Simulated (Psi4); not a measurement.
**Single-point calculation, with input and output: AlNH₂F**

The run: single-point calculation of AlNH₂F, multiplicity 2, SMILES [NH2][Al][F]. Method and program: B2PLYP/cc-pVTZ, UKS (Psi4 1.11).

The geometry comes from this level: PBE0-D4/def2-TZVP.

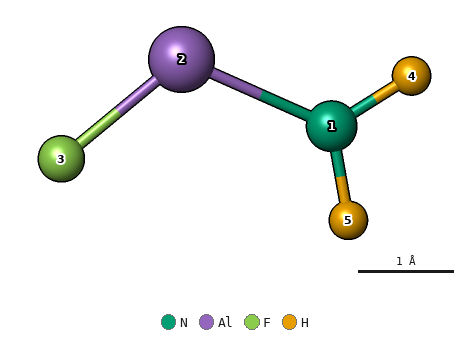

The input geometry (ball-and-stick view, seen at an oblique angle; atoms are numbered from 1 in the order of the input). Sticks mark near contacts. Bond lengths as drawn: Al–F 1.66 Å, Al–N 1.77 Å and H–N 1.01 Å.

Results in brief:

| quantity | value |
| --- | --- |
| outcome | converged |
| total energy | −398.162095 hartree |
| SCF energy | −397.991984 hartree |
| basis functions | 122 |
| ⟨S²⟩ | 0.752 |
| hardware | 1 thread of Intel Xeon @ 2.90GHz (Ice Lake), 16 GiB of memory available, shared host |
| wall time | 44 s |
| peak memory | 0.95 GiB |

Input file (input.inp):
```
memory 1600 mb

molecule geom {
  0 2
  N     -0.72697764     0.94297334    -0.49850975
  Al     1.19430691    -0.53441455     1.79429496
  F      2.32190649    -3.37656264     1.11493841
  H     -1.51990672     2.66130130    -0.30745844
  H     -1.17484273     0.16742973    -2.18149984
  units au
  symmetry c1
}

set reference uks
set puream true
set e_convergence 1e-09
set d_convergence 1e-08
set scf_type pk
set dft_radial_points 99
set dft_spherical_points 590
set num_frozen_docc 7
set maxiter 200

energy("b2plyp/cc-pVTZ")
```

Launched with:
```bash
psi4 input.inp input.out -n 1
```

The program's output:
```
Psi4 1.11 release

   => Loading Basis Set <=

    Name: CC-PVTZ
    Role: ORBITAL
    Keyword: BASIS

         ---------------------------------------------------------
                                   SCF
                              UKS Reference
                        1 Threads,   1525 MiB Core
         ---------------------------------------------------------

  ==> Geometry <==

    Molecular point group: c1
    Full point group: C1

    Geometry (in Bohr), charge = 0, multiplicity = 2:

       Center              X                  Y                   Z               Mass
    ------------   -----------------  -----------------  -----------------  -----------------
         N           -1.750241529454     1.951273001567    -1.467978752178    14.003074004430
         AL           0.171043020546     0.473885111567     0.824825957822    26.981538530000
         F            1.298642600546    -2.368262978433     0.145469407822    18.998403162730
         H           -2.543170609454     3.669600961567    -1.276927442178     1.007825032230
         H           -2.198106619454     1.175729391567    -3.150968842178     1.007825032230

  Running in c1 symmetry.

  Rotational constants: A =      1.23294  B =      0.21518  C =      0.18320 [cm^-1]
  Rotational constants: A =  36962.74360  B =   6450.85620  C =   5492.31911 [MHz]
  Nuclear repulsion =   91.986394517979079

  Charge       = 0
  Multiplicity = 2
  Electrons    = 31
  Nalpha       = 16
  Nbeta        = 15

  ==> Algorithm <==

  SCF Algorithm Type is PK.
  DIIS enabled.
  MOM disabled.
  Fractional occupation disabled.
  Guess Type is SAD.
  Energy threshold   = 1.00e-09
  Density threshold  = 1.00e-08
  Integral threshold = 1.00e-12

  ==> Primary Basis <==

  Basis Set: CC-PVTZ
    Blend: CC-PVTZ
    Number of shells: 44
    Number of basis functions: 122
    Number of Cartesian functions: 139
    Spherical Harmonics?: true
    Max angular momentum: 3

  ==> DFT Potential <==

   => LibXC <=

    Version 7.1.2

   => Composite Functional: B2PLYP <=

    B2PLYP Double Hybrid Exchange-Correlation Functional

    Deriv               =              1
    GGA                 =           TRUE
    Meta                =          FALSE

    Exchange Hybrid     =           TRUE
    MP2 Hybrid          =           TRUE

   => Exchange Functionals <=

    0.4700     XC_GGA_X_B88

   => Exact (HF) Exchange <=

    0.5300               HF

   => Correlation Functionals <=

    0.7300     XC_GGA_C_LYP

   => MP2 Correlation <=

    0.2700       MP2

   => LibXC Density Thresholds  <==

    XC_GGA_C_LYP:  1.00E-14
    XC_GGA_X_B88:  1.00E-15

   => Molecular Quadrature <=

    Radial Scheme          =       TREUTLER
    Pruning Scheme         =           NONE
    Nuclear Scheme         =       TREUTLER

    Blocking Scheme        =         OCTREE
    BS radius alpha        =              1
    Pruning alpha          =              1
    Radial Points          =             99
    Spherical Points       =            590
    Total Points           =         280507
    Total Blocks           =           2085
    Max Points             =            256
    Max Functions          =            122
    Weights Tolerance      =       1.00E-15

  ==> Integral Setup <==

  Using in-core PK algorithm.
   Calculation information:
      Number of atoms:                   5
      Number of AO shells:              44
      Number of primitives:            128
      Number of atomic orbitals:       139
      Number of basis functions:       122

      Integral cutoff                 1.00e-12
      Number of threads:                 1

  Performing in-core PK
  Using 56302512 doubles for integral storage.
  We computed 452027 shell quartets total.
  Whereas there are 490545 unique shell quartets.

  ==> DiskJK: Disk-Based J/K Matrices <==

    J tasked:                  Yes
    K tasked:                  Yes
    wK tasked:                  No
    Memory [MiB]:             1029
    Schwarz Cutoff:          1E-12

  Cached 12.5% of DFT collocation blocks in 0.103 [GiB].

  Minimum eigenvalue in the overlap matrix is 1.6087799675E-03.
  Reciprocal condition number of the overlap matrix is 2.6627597054E-04.
    Using symmetric orthogonalization.

  ==> Pre-Iterations <==

  SCF Guess: Superposition of Atomic Densities via on-the-fly atomic UHF (no occupation information).

   -------------------------
    Irrep   Nso     Nmo
   -------------------------
     A        122     122
   -------------------------
    Total     122     122
   -------------------------

  ==> Iterations <==

                        Total Energy        Delta E     RMS |[F,P]|

   @UKS iter SAD:  -397.10809298861290   -3.97108e+02   0.00000e+00
   @UKS iter   1:  -397.70436677925545   -5.96274e-01   7.03124e-03 DIIS/ADIIS
   @UKS iter   2:  -397.56841956659849    1.35947e-01   8.24924e-03 DIIS/ADIIS
   @UKS iter   3:  -397.99025720873931   -4.21838e-01   4.29978e-04 DIIS/ADIIS
   @UKS iter   4:  -397.99174857362317   -1.49136e-03   1.76241e-04 DIIS/ADIIS
   @UKS iter   5:  -397.99193609153014   -1.87518e-04   7.61333e-05 DIIS
   @UKS iter   6:  -397.99197645317946   -4.03616e-05   2.15008e-05 DIIS
   @UKS iter   7:  -397.99198329094054   -6.83776e-06   4.11922e-06 DIIS
   @UKS iter   8:  -397.99198388548871   -5.94548e-07   1.27954e-06 DIIS
   @UKS iter   9:  -397.99198395332337   -6.78347e-08   5.18043e-07 DIIS
   @UKS iter  10:  -397.99198396411242   -1.07891e-08   1.97987e-07 DIIS
   @UKS iter  11:  -397.99198396564094   -1.52852e-09   5.19361e-08 DIIS
   @UKS iter  12:  -397.99198396571137   -7.04290e-11   1.45373e-08 DIIS
   @UKS iter  13:  -397.99198396571541   -4.03588e-12   3.73011e-09 DIIS
  Energy and wave function converged.

  ==> Post-Iterations <==

   Electrons on quadrature grid:
      Nalpha   =   15.9999999704 ; deviation = -2.964e-08
      Nbeta    =   14.9999999419 ; deviation = -5.807e-08
      Ntotal   =   30.9999999123 ; deviation = -8.771e-08

   @Spin Contamination Metric:   1.633853835E-03
   @S^2 Expected:                7.500000000E-01
   @S^2 Observed:                7.516338538E-01
   @S   Expected:                5.000000000E-01
   @S   Observed:                5.000000000E-01

    Orbital Energies [Eh]
    ---------------------

    Alpha Occupied:

       1A    -57.081123     2A    -25.306241     3A    -14.811970
       4A     -4.463213     5A     -2.918007     6A     -2.917538
       7A     -2.914027     8A     -1.298753     9A     -0.952297
      10A     -0.556109    11A     -0.549350    12A     -0.496862
      13A     -0.486274    14A     -0.477078    15A     -0.328765
      16A     -0.260591

    Alpha Virtual:

      17A      0.013298    18A      0.064134    19A      0.067851
      20A      0.135838    21A      0.143242    22A      0.184806
      23A      0.216087    24A      0.235123    25A      0.253439
      26A      0.255808    27A      0.278812    28A      0.288672
      29A      0.388418    30A      0.450730    31A      0.491711
      32A      0.559290    33A      0.592323    34A      0.601982
      35A      0.673601    36A      0.674276    37A      0.718150
      38A      0.757056    39A      0.761248    40A      0.775237
      41A      0.794794    42A      0.829495    43A      0.838365
      44A      0.858710    45A      0.890193    46A      0.940773
      47A      0.946299    48A      1.040315    49A      1.061833
      50A      1.086648    51A      1.152953    52A      1.154159
      53A      1.194495    54A      1.245415    55A      1.270715
      56A      1.439350    57A      1.497876    58A      1.566502
      59A      1.638092    60A      1.645381    61A      1.746179
      62A      1.798511    63A      1.855934    64A      2.057942
      65A      2.121458    66A      2.214673    67A      2.245769
      68A      2.432038    69A      2.481308    70A      2.518866
      71A      2.632726    72A      2.828201    73A      2.982229
      74A      3.069944    75A      3.086996    76A      3.243973
      77A      3.288197    78A      3.359140    79A      3.377286
      80A      3.544617    81A      3.647413    82A      3.680323
      83A      3.831244    84A      3.839148    85A      4.006059
      86A      4.013045    87A      4.063216    88A      4.127893
      89A      4.187921    90A      4.289628    91A      4.328401
      92A      4.479455    93A      4.492108    94A      4.692852
      95A      4.863194    96A      4.911400    97A      4.956700
      98A      4.960750    99A      5.119324   100A      5.170467
     101A      5.547732   102A      5.710907   103A      5.792537
     104A      5.810760   105A      5.869521   106A      6.033827
     107A      6.210983   108A      7.036703   109A      7.112861
     110A      7.115940   111A      7.117441   112A      7.118237
     113A      7.120688   114A      7.127678   115A      7.143095
     116A      8.587224   117A      8.605364   118A      8.791438
     119A      8.839193   120A      8.853068   121A     11.429325
     122A     12.049304

    Beta Occupied:

       1A    -57.077002     2A    -25.303914     3A    -14.809207
       4A     -4.456235     5A     -2.914008     6A     -2.911348
       7A     -2.907787     8A     -1.292416     9A     -0.946842
      10A     -0.553419    11A     -0.536418    12A     -0.485467
      13A     -0.484724    14A     -0.466433    15A     -0.327581

    Beta Virtual:

      16A     -0.051101    17A      0.042932    18A      0.074644
      19A      0.082123    20A      0.143601    21A      0.147706
      22A      0.215005    23A      0.238783    24A      0.251632
      25A      0.260692    26A      0.273263    27A      0.285270
      28A      0.297390    29A      0.403402    30A      0.454503
      31A      0.503248    32A      0.565377    33A      0.595783
      34A      0.605289    35A      0.684185    36A      0.685228
      37A      0.720949    38A      0.768637    39A      0.771064
      40A      0.790206    41A      0.819487    42A      0.839017
      43A      0.854516    44A      0.875864    45A      0.905911
      46A      0.948235    47A      0.955176    48A      1.042255
      49A      1.072649    50A      1.092659    51A      1.157759
      52A      1.165158    53A      1.200647    54A      1.251209
      55A      1.275387    56A      1.442972    57A      1.502139
      58A      1.568808    59A      1.643663    60A      1.648653
      61A      1.754449    62A      1.801041    63A      1.860991
      64A      2.073483    65A      2.127521    66A      2.216238
      67A      2.247323    68A      2.434732    69A      2.485831
      70A      2.521436    71A      2.635714    72A      2.831044
      73A      2.984797    74A      3.072611    75A      3.087952
      76A      3.245445    77A      3.289048    78A      3.360239
      79A      3.378772    80A      3.546785    81A      3.648264
      82A      3.682323    83A      3.832257    84A      3.842848
      85A      4.008805    86A      4.013871    87A      4.064149
      88A      4.130315    89A      4.189340    90A      4.292152
      91A      4.330436    92A      4.481636    93A      4.494558
      94A      4.695979    95A      4.866714    96A      4.912847
      97A      4.960386    98A      4.964443    99A      5.124008
     100A      5.175674   101A      5.550966   102A      5.712515
     103A      5.794308   104A      5.813428   105A      5.870115
     106A      6.035360   107A      6.214748   108A      7.039234
     109A      7.115081   110A      7.117192   111A      7.118739
     112A      7.120539   113A      7.122911   114A      7.130486
     115A      7.146538   116A      8.589659   117A      8.607702
     118A      8.795660   119A      8.844094   120A      8.860238
     121A     11.431307   122A     12.051162

    Final Occupation by Irrep:
              A
    DOCC [    15 ]
    SOCC [     1 ]
    NA   [    16 ]
    NB   [    15 ]

  @UKS Final Energy:  -397.99198396571541

   => Energetics <=

    Nuclear Repulsion Energy =             91.9863945179790790
    One-Electron Energy =                -736.0222325915124202
    Two-Electron Energy =                 263.6748534856800461
    DFT Exchange-Correlation Energy =     -17.6309993778620964
    Empirical Dispersion Energy =           0.0000000000000000
    VV10 Nonlocal Energy =                  0.0000000000000000
    Total Energy =                       -397.9919839657154057

  UHF NO Occupations:
  HONO-2 :   14  A 1.9996912
  HONO-1 :   15  A 1.9996117
  HONO-0 :   16  A 1.0000000
  LUNO+0 :   17  A 0.0003883
  LUNO+1 :   18  A 0.0003088
  LUNO+2 :   19  A 0.0000953
  LUNO+3 :   20  A 0.0000096

Computation Completed

Properties will be evaluated at   0.000000,   0.000000,   0.000000 [a0]

Properties computed using the SCF density matrix

 Multipole Moments:

 ------------------------------------------------------------------------------------
     Multipole            Electronic (a.u.)      Nuclear  (a.u.)        Total (a.u.)
 ------------------------------------------------------------------------------------

 L = 1.  Multiply by 2.5417464519 to convert [e a0] to [Debye]
 Dipole X            :          2.6495883           -3.0816253           -0.4320370
 Dipole Y            :         -2.5695690            3.3503810            0.7808120
 Dipole Z            :          2.6162123           -2.6717854           -0.0555732
 Magnitude           :                                                    0.8940983

 ------------------------------------------------------------------------------------

	total time  =         42 seconds =       0.70 minutes

   => Loading Basis Set <=

    Name: (CC-PVTZ AUX)
    Role: RIFIT
    Keyword: DF_BASIS_MP2

	 --------------------------------------------------------
	                          DF-MP2
	      2nd-Order Density-Fitted Moller-Plesset Theory
	              UMP2 Wavefunction,   1 Threads

	 --------------------------------------------------------

	 --------------------------------------------------------
	                 NBF =   122, NAUX =   344
	 --------------------------------------------------------
	   CLASS    FOCC     OCC    AOCC    AVIR     VIR    FVIR
	   ALPHA       7      16       9     106     106       0
	    BETA       7      15       8     107     107       0
	 --------------------------------------------------------

	-----------------------------------------------------------
	 ==================> DF-MP2 Energies <====================
	-----------------------------------------------------------
	 Reference Energy          =    -397.9919839657154057 [Eh]
	 Singles Energy            =      -0.0000000000000000 [Eh]
	 Same-Spin Energy          =      -0.1615317143835178 [Eh]
	 Opposite-Spin Energy      =      -0.4685083653287594 [Eh]
	 Correlation Energy        =      -0.6300400797122772 [Eh]
	 Total Energy              =    -398.6220240454276791 [Eh]
	-----------------------------------------------------------
	 ================> DF-SCS-MP2 Energies <==================
	-----------------------------------------------------------
	 SCS Same-Spin Scale       =       0.3333333333333333 [-]
	 SCS Opposite-Spin Scale   =       1.2000000000000000 [-]
	 SCS Same-Spin Energy      =      -0.0538439047945059 [Eh]
	 SCS Opposite-Spin Energy  =      -0.5622100383945113 [Eh]
	 SCS Correlation Energy    =      -0.6160539431890173 [Eh]
	 SCS Total Energy          =    -398.6080379089044072 [Eh]
	-----------------------------------------------------------

    B2PLYP Energy Summary
    ---------------------
    DFT Reference Energy                  =  -397.9919839657154057
    Scaled MP2 Correlation                =    -0.1701108215223149
    @Final double-hybrid DFT total energy =  -398.1620947872377201

	total time  =          1 seconds =       0.02 minutes

    Psi4 run time: 0:00:42.58
```
